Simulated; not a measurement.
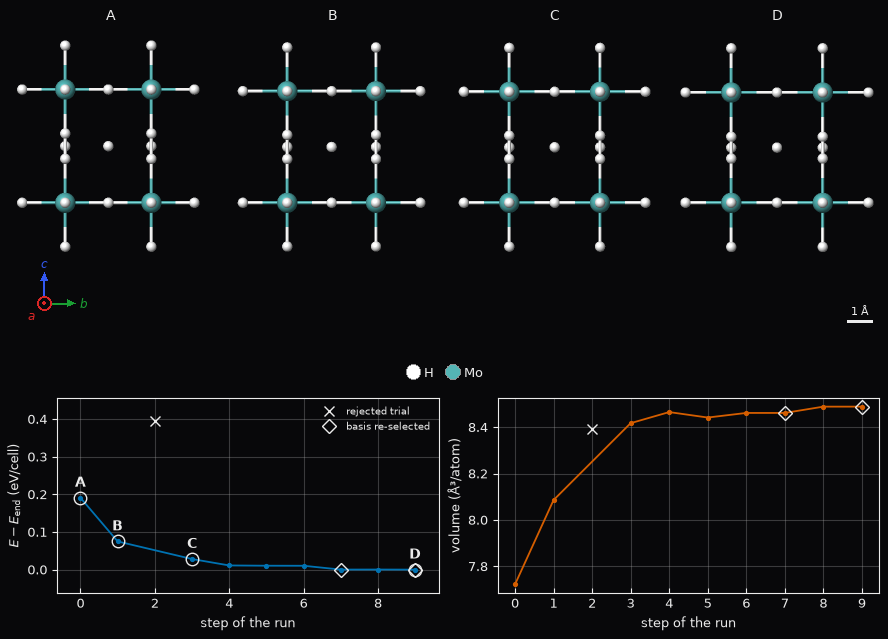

Frames of a relaxation of crystalline MoH6 (a generated structure, set up in P4/mmm), marked on the history of the run. Style: ball-and-stick. Shown: the cell of the calculation, along the a axis.

Computed with DFT PBE, scalar-relativistic, plane waves, PAW.

The input:
```yaml
crystal:
  lattice:
    - [3.4511509861, 0.0, 0.0]
    - [0.0, 3.4511509861, 0.0]
    - [0.0, 0.0, 4.5383011037]
  atoms:
    - { symbol: H, position: [0.5, 0.0, 0.0] }
    - { symbol: H, position: [0.5, 0.0, 0.5], spin: -0.19 }
    - { symbol: H, position: [0.0, 0.5, 0.0] }
    - { symbol: H, position: [0.0, 0.5, 0.5], spin: -0.19 }
    - { symbol: H, position: [0.0, 0.0, 0.388195614] }
    - { symbol: H, position: [0.0, 0.0, 0.611804386] }
    - { symbol: Mo, position: [0.0, 0.0, 0.0], spin: 0.82 }
basis:
  ecutwfc: 420
kpoints:
  mp_grid: { grid: [12, 12, 8] }
hamiltonian:
  xc: pbe
scf:
  occupations: { method: gaussian, width: 0.1 }
output:
  forces: true
  stress: true
  eigenvalues: true
  populations: true
magnetization:
  spin_polarized: true
relax:
  adjacent_minimum: "off"
  f_tol: 0.01
  max_steps: 80
  cell: { stress_tol: 0.05 }
```

Launched with:
```bash
dft run input.yaml --threads 1 --pin off --max-ram 2048MiB --backend cpu --events-out ev --progress --plain --runs-dir out
```

What happens along the run?

The largest moves relative to the cell, 0.057 Å, are those of H5 and H6. H6 goes along −c. Mo stays in place. Cell: a = b 3.451 → 3.667 Å (+6.2 %), c 4.538 → 4.419 Å (−2.6 %). Volume +9.9 %. Some distances before and after: H5–H6 1.015 → 0.874 Å, H1–Mo7 1.726 → 1.833 Å, H5–Mo7 1.762 → 1.773 Å. The space group stays P4/mmm (No. 123). Over 6 accepted moves (9 points after the start) the energy falls by 0.191 eV per cell of the calculation. The largest force component goes from 0.25 to 0.00045 eV/Å. The pressure goes from 3.44 to 0.01 GPa. The line search rejected the trial step at point 2 of the run, counted from 0. The SCF was repeated twice at an unchanged geometry on a basis and grid sized afresh for the cell, which shifted the energy by 10.1 meV per cell of the calculation at most. Cost: 2.6 min on 1 thread of Arm Neoverse V2 (shared host), peak memory 0.51 GiB. Energy changes below include the shifts from bases selected anew. From step 0 to 1: H atoms move most (0.02 Å), volume +4.7 %, energy −0.116 eV per cell of the calculation. From step 1 to 3: volume +4.1 %, energy −46.8 meV per cell of the calculation. From step 3 to 9: H atoms move most (0.03 Å), volume +0.8 %, energy −28.1 meV per cell of the calculation.
